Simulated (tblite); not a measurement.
C₆H₉BSi: frequency calculation

System: C₆H₉BSi.
Method: GFN2-xTB harmonic vibrations, gas phase (tblite 0.8.0).

It belongs to a series of runs on one base structure; here: H on B replaced by vinyl.

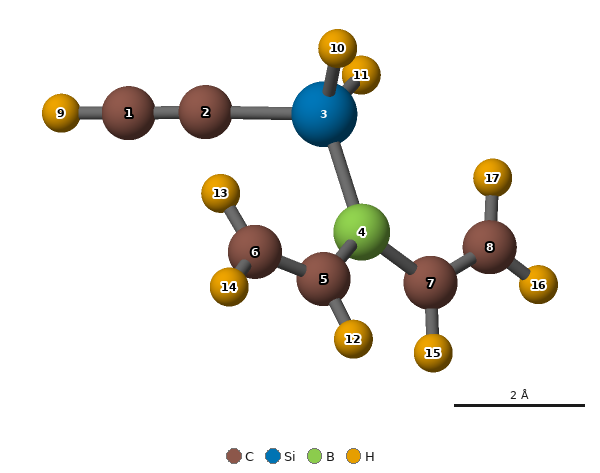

The input geometry (ball-and-stick view, seen at a tilt; atoms are numbered from 1 in the order of the input). Bond lengths as drawn: B–C 1.55 Å, B–Si 1.97 Å, C–C 1.20 to 1.33 Å, C–H 1.05 to 1.09 Å, C–Si 1.86 Å and H–Si 1.48 Å.

**The input**
```
{"job": {"kind": "ir", "xc": "GFN2-xTB", "basis": "xTB"}, "charge": 0, "multiplicity": 1}
C      3.373113    -0.557617     0.629212
C      2.203872    -0.570452     0.909248
Si     0.381568    -0.563999     1.289256
B     -0.635292     0.115500    -0.253572
C     -0.384390     1.541589    -0.811693
C      0.641140     2.323465    -0.469080
C     -1.726024    -0.723429    -0.969308
C     -2.385542    -1.748531    -0.428226
H      4.400176    -0.552558     0.397469
H      0.265447     0.257796     2.516594
H      0.121607    -1.951656     1.730991
H     -1.075287     1.943707    -1.549781
H      1.383692     1.999916     0.243950
H      0.796504     3.303848    -0.895531
H     -2.016841    -0.440173    -1.978950
H     -3.173068    -2.277070    -0.945139
H     -2.177672    -2.088306     0.574650
```

The first line tells a small driver script what to run in tblite; the rest is the geometry in Å.

Hardware: 1 CPU thread, shared host.

Launched with:
```bash
OMP_NUM_THREADS=1 python <driver script> task.json out
```

**The program's output**
```
mode    cm-1     km/mol
  1      13.9      0.32
  2      43.4      0.67
  3      64.0      0.57
  4      74.2      0.08
  5     161.1      0.53
  6     174.6      0.01
  7     208.2      1.07
  8     220.3      2.76
  9     276.3     10.74
 10     360.7      1.17
 11     425.8     42.20
 12     473.4     19.00
 13     483.7     10.97
 14     510.4      6.87
 15     578.9     28.46
 16     622.8     42.19
 17     647.1      2.19
 18     669.0     16.09
 19     682.3     35.86
 20     723.2    304.10
 21     824.3    251.45
 22     929.9      7.73
 23     937.1     13.45
 24     947.4      6.77
 25    1008.9     20.21
 26    1029.9      2.74
 27    1035.6     21.16
 28    1090.3     61.00
 29    1137.9     12.65
 30    1303.1      1.67
 31    1313.0      3.06
 32    1416.6      9.47
 33    1418.3     18.43
 34    1628.6     95.34
 35    1642.6      1.50
 36    2100.0    484.26
 37    2128.5    281.93
 38    2204.0     13.77
 39    2989.0      8.53
 40    2993.8    123.37
 41    3069.8     49.36
 42    3071.9     32.23
 43    3097.0     37.96
 44    3099.1     68.10
 45    3344.4      5.93
```

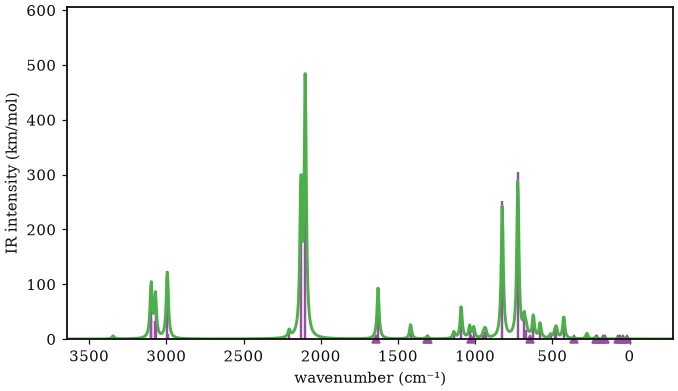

Harmonic infrared spectrum, unscaled: sticks (degenerate modes added up, dark ones marked on the axis) with a Lorentzian envelope of 16 cm⁻¹ full width, scaled to the tallest stick. 45 modes from 14 to 3344 cm⁻¹, none imaginary. The strongest line is at 2100 cm⁻¹ (484 km/mol).

**Summary**

```json
{"quantity": "outcome", "value": "converged"}
{"quantity": "total energy", "value": "−550.0613 eV"}
{"quantity": "zero-point energy", "value": "76.0160 kcal/mol"}
{"quantity": "wall time", "value": "0.52 s"}
{"quantity": "peak memory", "value": "0.18 GiB"}
```

Hardware: one thread of Arm Neoverse V2. The machine was shared with other jobs.
